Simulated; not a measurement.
# Photoemission of amorphous SiO, part 4 of 6

How wide do site differences make the core lines of amorphous SiO?

DFT, PBE, plane-wave PAW, default files, scalar-relativistic.

So far. Step 4 (Dynamics at 300 K): Beyond half the shortest lattice vector, 4.2 Å, g(r) counts periodic images.

## 5. Relaxation

The free atoms are relaxed at fixed cell.

The quenched cell is relaxed to a local minimum.

File input.yaml:

```yaml
crystal:
  lattice:
    - [8.4942445963, 0.0, 0.0]
    - [0.0, 8.4942445963, 0.0]
    - [0.0, 0.0, 8.4942445963]
  atoms:
    - { symbol: Si, position: [0.9509967092, 0.6097669325, 0.8993214166] }
    - { symbol: Si, position: [0.0026052361, 0.6706674627, 0.3195148391] }
    - { symbol: Si, position: [0.9033844583, 0.0591953876, 0.7286214939] }
    - { symbol: Si, position: [0.562870901, 0.8492477863, 0.4642299643] }
    - { symbol: Si, position: [0.4298792871, 0.5687937883, 1.0902591828] }
    - { symbol: Si, position: [0.2658203234, 0.4647306972, 0.7772520806] }
    - { symbol: Si, position: [0.6889593265, 0.5805907171, 0.6637979352] }
    - { symbol: Si, position: [0.8012806312, 0.2716552916, 0.1417622589] }
    - { symbol: Si, position: [0.1166771366, 0.0638258855, 1.0379561575] }
    - { symbol: Si, position: [-0.0283603469, 0.8265078414, 0.5631245223] }
    - { symbol: Si, position: [0.3639252797, 0.2213796948, 1.2176916856] }
    - { symbol: Si, position: [0.7543275199, 0.5546876916, 0.0811386025] }
    - { symbol: Si, position: [0.3538477134, 0.1174446507, 0.8040308602] }
    - { symbol: Si, position: [0.5908440772, 0.0518059383, 0.1624072887] }
    - { symbol: Si, position: [0.1407731939, 0.811065555, 1.1308894048] }
    - { symbol: Si, position: [0.8284318577, 0.3509831397, 0.5259034001] }
    - { symbol: Si, position: [0.6377881398, 1.0678816501, 0.8005121917] }
    - { symbol: Si, position: [0.2120641592, 0.7279986682, 0.5194613265] }
    - { symbol: O, position: [0.0650550159, 0.0746488437, 0.8444836539] }
    - { symbol: O, position: [0.2992693952, 0.2851096525, 0.7302393948] }
    - { symbol: O, position: [0.6146627777, -0.0127265092, -0.0192735645] }
    - { symbol: O, position: [0.6171367648, 0.9094569896, 0.295374874] }
    - { symbol: O, position: [0.287371775, 0.1631180354, 1.0239082804] }
    - { symbol: O, position: [0.3984943598, 0.5392283985, 0.8948021613] }
    - { symbol: O, position: [0.6149250126, 0.9489168439, 0.6245366897] }
    - { symbol: O, position: [0.8797129982, 0.6808806133, 0.6851270401] }
    - { symbol: O, position: [0.9933253723, 0.2133269852, 0.1159224326] }
    - { symbol: O, position: [0.3729737165, -0.1807814862, 0.4801454881] }
    - { symbol: O, position: [0.9423195298, 0.2058668852, 0.5913881807] }
    - { symbol: O, position: [0.0801350158, 0.4683072214, 0.8600275026] }
    - { symbol: O, position: [0.3157101745, 0.7190728994, 0.1197199131] }
    - { symbol: O, position: [0.6255074613, 0.6705140155, 0.5036207941] }
    - { symbol: O, position: [0.277738164, 0.5702946562, 0.6202811091] }
    - { symbol: O, position: [0.0627323971, 0.756333732, 0.9572037986] }
    - { symbol: O, position: [-0.2111862012, 0.2975228437, 0.3366952115] }
    - { symbol: O, position: [0.3744902805, 0.4109264266, 0.1999814635] }
kpoints:
  mp_grid: { grid: [2, 2, 2] }
scf:
  occupations: { method: fermi_dirac, width: 0.03 }
  n_extra_bands: 26
hamiltonian:
  xc: pbe
  pseudopotentials: { kind: paw }
output:
  forces: true
relax:
  f_tol: 0.05
  max_steps: 60
```

Run with:

```console
$ dft run input.yaml --threads 8 --pin off --max-ram 40960MiB --backend cuda --events-out ev --progress --plain --runs-dir out
```

Numbers of over 12 decimals in the logs are rounded to 6 here.

The log of the run:

```text
[...]
Crystal: 36 atoms, lattice volume = 612.878 Å³
Basis set: ecut = 420 eV, 11981 PW (Γ), exchange–correlation on 120×120×120 points (8 copies of the dense FFT grid, shifted against one another)
Bands: 116, of which v1, the nominal top of the filled ones, is band 90 counted from 1 (89 counted from 0)
Symmetry: 1 space group operations
[...]
k-points: 8
[...]
SCF iter   1: F=—  HF=-21668.563605 eV  |F-HF|=—  |Δ(HF+E_count)|=         —  Δρ=6.40e-3  dr2=6.58e-1  ethr=1.77e-3  ⟨swp⟩=6.4  Hψ=4331  notcnv=0  defer=84
[...]
SCF iter   2: F=—  HF=-21668.460000 eV  |F-HF|=—  |Δ(HF+E_count)|=   1.04e-1  Δρ=3.15e-3  dr2=1.22e-1  ethr=3.65e-4  ⟨swp⟩=2.1  Hψ=1146  notcnv=0  defer=139
[...]
SCF iter   7: F=-21668.444310 eV  HF=-21668.444308 eV  |F-HF|=1.48e-6  |Δ(HF+E_count)|=   8.96e-5  Δρ=6.66e-5  dr2=3.20e-5  ethr=3.47e-8  ⟨swp⟩=2.8  Hψ=3059  notcnv=0
SCF 1 converged in 7 iterations: F = -21668.444310 eV  dr2 = 3.20e-5
[...]
relax step   1: F+E_penalty+E_count = -21668.44430966 eV  Δ(F+E_penalty+E_count) = +0.000e0 eV  max|allowed force component| = 3.682e0 eV/Å  Δτ_max = 0.0000 Å  (7 SCF iters, dr2 threshold 6.25e-5 eV, accepted)
[...]
SCF 2 converged in 7 iterations: F = -21670.162331 eV  dr2 = 5.18e-5
[...]
relax step   2: F+E_penalty+E_count = -21670.16233063 eV  Δ(F+E_penalty+E_count) = -1.718e0 eV  max|allowed force component| = 2.037e0 eV/Å  Δτ_max = 0.1924 Å  (7 SCF iters, dr2 threshold 1.00e-4 eV, accepted)
[...]
SCF 3 converged in 6 iterations: F = -21671.045075 eV  dr2 = 6.32e-5
[...]
relax step   3: F+E_penalty+E_count = -21671.04507504 eV  Δ(F+E_penalty+E_count) = -8.827e-1 eV  max|allowed force component| = 1.167e0 eV/Å  Δτ_max = 0.2000 Å  (6 SCF iters, dr2 threshold 1.00e-4 eV, accepted)
[... from here on, the SCF cycles and remarks between the steps are left out ...]
relax step   4: F+E_penalty+E_count = -21671.47712350 eV  Δ(F+E_penalty+E_count) = -4.320e-1 eV  max|allowed force component| = 9.709e-1 eV/Å  Δτ_max = 0.1950 Å  (7 SCF iters, dr2 threshold 1.00e-4 eV, accepted)
relax step   5: F+E_penalty+E_count = -21671.52076133 eV  Δ(F+E_penalty+E_count) = -4.364e-2 eV  max|allowed force component| = 5.392e-1 eV/Å  Δτ_max = 0.2000 Å  (8 SCF iters, dr2 threshold 1.00e-4 eV, accepted)
relax step   6: F+E_penalty+E_count = -21671.62629805 eV  Δ(F+E_penalty+E_count) = -1.055e-1 eV  max|allowed force component| = 2.078e-1 eV/Å  Δτ_max = 0.2000 Å  (7 SCF iters, dr2 threshold 8.97e-5 eV, accepted)
relax step   7: F+E_penalty+E_count = -21671.42818150 eV  Δ(F+E_penalty+E_count) = +1.981e-1 eV  max|allowed force component| = 5.159e-1 eV/Å  Δτ_max = 0.2000 Å  (9 SCF iters, dr2 threshold 6.41e-6 eV, rejected (line search))
relax step   8: F+E_penalty+E_count = -21671.65217116 eV  Δ(F+E_penalty+E_count) = -2.587e-2 eV  max|allowed force component| = 1.139e-1 eV/Å  Δτ_max = 0.0557 Å  (12 SCF iters, accepted)
relax step   9: F+E_penalty+E_count = -21671.65644533 eV  Δ(F+E_penalty+E_count) = -4.274e-3 eV  max|allowed force component| = 1.533e-1 eV/Å  Δτ_max = 0.0446 Å  (10 SCF iters, accepted)
relax step  10: F+E_penalty+E_count = -21671.62266918 eV  Δ(F+E_penalty+E_count) = +3.378e-2 eV  max|allowed force component| = 2.379e-1 eV/Å  Δτ_max = 0.1173 Å  (7 SCF iters, dr2 threshold 7.06e-6 eV, rejected (line search))
[...]
relax step  11: F+E_penalty+E_count = -21671.66130173 eV  Δ(F+E_penalty+E_count) = -4.856e-3 eV  max|allowed force component| = 4.995e-2 eV/Å  Δτ_max = 0.0215 Å  (11 SCF iters, accepted)
[...]
atom   7  Si    -0.00297933     0.00380656     0.00489164
  atom   8  Si     0.00418089    -0.00660840     0.00086448
  atom   9  Si    -0.02367848    -0.01403497     0.00085232
  atom  10  Si     0.00322413     0.00089866    -0.00735916
  atom  11  Si    -0.00997068    -0.00462012     0.00078403
  atom  12  Si     0.01319283     0.00915489     0.01017321
  atom  13  Si    -0.02489647    -0.01107051     0.00795761
  atom  14  Si     0.01676950     0.00595948    -0.02224553
  atom  15  Si     0.00615155     0.03212854     0.00921152
  atom  16  Si     0.01306911    -0.01886027     0.01106568
  atom  17  Si     0.04995506    -0.00841397    -0.01148684
  atom  18  Si     0.01152644    -0.00253771     0.00338651
  atom  19  O      0.00818236    -0.00815618     0.00874216
  atom  20  O      0.00572906     0.00973479    -0.00338374
  atom  21  O     -0.04681555    -0.00330994     0.01300481
  atom  22  O     -0.01245836    -0.00927861    -0.00955275
  atom  23  O      0.01149232     0.00351926    -0.00257006
  atom  24  O      0.01587327    -0.01239958    -0.01448765
  atom  25  O      0.01720339    -0.01645800     0.00364238
  atom  26  O     -0.00644643    -0.00831754    -0.01925996
  atom  27  O     -0.00536761     0.02226859     0.00419575
  atom  28  O      0.01418507    -0.01189991    -0.00059911
  atom  29  O     -0.00801263     0.04578553    -0.01476273
  atom  30  O     -0.00079695    -0.00737904    -0.00959406
  atom  31  O      0.01272543    -0.01840580    -0.01666885
  atom  32  O      0.00664919    -0.00298095     0.00933745
  atom  33  O      0.01807296     0.02852463    -0.00472361
  atom  34  O      0.00519682    -0.00940996     0.00126190
  atom  35  O      0.00434311    -0.00155674     0.01933975
  atom  36  O      0.00209796    -0.01086572     0.01949380
  max |Σ_I F_I| component: 1.47e-4 eV/Å
--- Relaxed structure (11 steps of the walk, 9 accepted, 0 SCFs on fresh bases) ---
  F+E_penalty+E_count = -21671.66130173 eV   max|allowed force component| = 4.995e-2 eV/Å
  atoms:
    - { symbol: Si, position: [0.949107, 0.607936, 0.887231] }
    - { symbol: Si, position: [-0.00505307, 0.667780, 0.339357] }
    - { symbol: Si, position: [0.896301, 0.076264, 0.722319] }
    - { symbol: Si, position: [0.555745, 0.854153, 0.470944] }
    - { symbol: Si, position: [0.448132, 0.562837, 1.071412] }
    - { symbol: Si, position: [0.258401, 0.463791, 0.765133] }
    - { symbol: Si, position: [0.707845, 0.570520, 0.647204] }
    - { symbol: Si, position: [0.803497, 0.261739, 0.168969] }
    - { symbol: Si, position: [0.100259, 0.073656, 1.050333] }
    - { symbol: Si, position: [-0.024450, 0.836947, 0.574909] }
    - { symbol: Si, position: [0.367822, 0.214804, 1.201643] }
    - { symbol: Si, position: [0.756562, 0.535049, 0.082221] }
    - { symbol: Si, position: [0.342828, 0.117620, 0.802221] }
    - { symbol: Si, position: [0.606827, 0.057467, 0.151127] }
    - { symbol: Si, position: [0.150560, 0.794772, 1.129471] }
    - { symbol: Si, position: [0.867245, 0.382002, 0.505077] }
    - { symbol: Si, position: [0.621627, 1.057074, 0.801516] }
    - { symbol: Si, position: [0.215393, 0.719978, 0.507064] }
    - { symbol: O, position: [0.017024, 0.071437, 0.874871] }
    - { symbol: O, position: [0.298430, 0.284878, 0.712258] }
    - { symbol: O, position: [0.626680, -0.042966, -0.020310] }
    - { symbol: O, position: [0.622286, 0.936622, 0.308093] }
    - { symbol: O, position: [0.273386, 0.170214, 1.008028] }
    - { symbol: O, position: [0.386043, 0.522979, 0.894122] }
    - { symbol: O, position: [0.589459, 0.952973, 0.632195] }
    - { symbol: O, position: [0.879543, 0.693091, 0.712741] }
    - { symbol: O, position: [0.988459, 0.191137, 0.156437] }
    - { symbol: O, position: [0.365259, -0.172078, 0.449585] }
    - { symbol: O, position: [0.934239, 0.235995, 0.615447] }
    - { symbol: O, position: [0.074787, 0.471094, 0.829197] }
    - { symbol: O, position: [0.335043, 0.716265, 0.126113] }
    - { symbol: O, position: [0.641771, 0.682095, 0.498403] }
    - { symbol: O, position: [0.284711, 0.574329, 0.611646] }
    - { symbol: O, position: [0.062473, 0.744381, 0.961416] }
    - { symbol: O, position: [-0.224614, 0.293837, 0.360567] }
    - { symbol: O, position: [0.412864, 0.407575, 0.183098] }
```

Run time: 6.3 s. Hardware: 1 × NVIDIA GB200 with 8 threads of Arm Neoverse V2, shared host; peak memory 1.2 GiB; 17 s of CPU time.

The steps of the relaxation:

| step | energy less that of the first step (eV) | largest force component (eV/Å) |
| --- | --- | --- |
| 1 | 0.0000 | 3.6818 |
| 3 | -2.6008 | 1.1674 |
| 5 | -3.0765 | 0.5392 |
| 7 | -2.9839 | 0.5159 |
| 9 | -3.2121 | 0.1533 |
| 11 | -3.2170 | 0.0500 |

Relaxation step 7 was tried and not accepted.

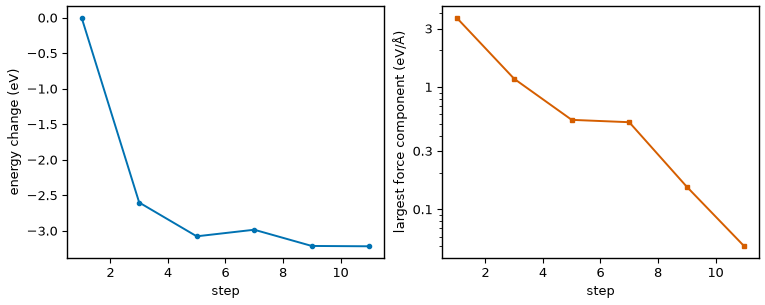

Energy and largest force along the relaxation.

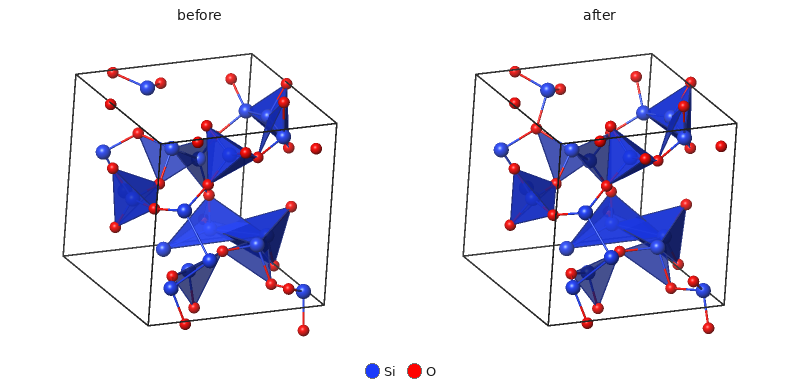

The structure before and after the relaxation, drawn at the same scale. Bonds to atoms that aren't drawn are left out.

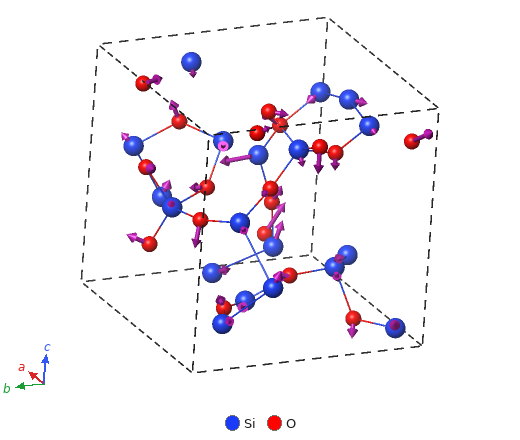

Displacements in the relaxation, exaggerated; the longest in the cell stands for 0.48 Å. Bonds to atoms that aren't drawn are left out. Some periodic images of atoms are drawn too.

The atoms that moved most (Å):

| atom | dx | dy | dz | length |
| --- | --- | --- | --- | --- |
| O19 | -0.408 | -0.027 | 0.258 | 0.484 |
| Si16 | 0.330 | 0.263 | -0.177 | 0.458 |
| O27 | -0.041 | -0.188 | 0.344 | 0.395 |
| O36 | 0.326 | -0.028 | -0.143 | 0.357 |
| O29 | -0.069 | 0.256 | 0.204 | 0.335 |
| O28 | -0.066 | 0.074 | -0.260 | 0.278 |
| O21 | 0.102 | -0.257 | -0.009 | 0.277 |
| O30 | -0.045 | 0.024 | -0.262 | 0.267 |

This step gave:

| Property | Result |
| --- | --- |
| free energy | -21671.6613 eV |
| energy at zero smearing | -21671.6507 eV |
| smearing term TS | 0.02126 eV |
| Fermi energy | 4.700 eV |

The relaxation ends 89 meV an atom lower, with a largest force component of 0.050 eV/Å.

[end of part 4 of 6]

[Logs are printed without paths, hosts, clocks, repeated set-up lines and the standing remarks that a program may print on its own settings, such as how far it seeks lower states.]

[Hosts, paths, dates, database ids (printed as entryN), source tags and the programs' standing remarks are cut or masked in the printed files.]

[Maps of the electrostatic potential energy from the program leave out the sawtooth potential of an applied field or a dipole correction, so their vacuum need not be flat; work functions include it.]
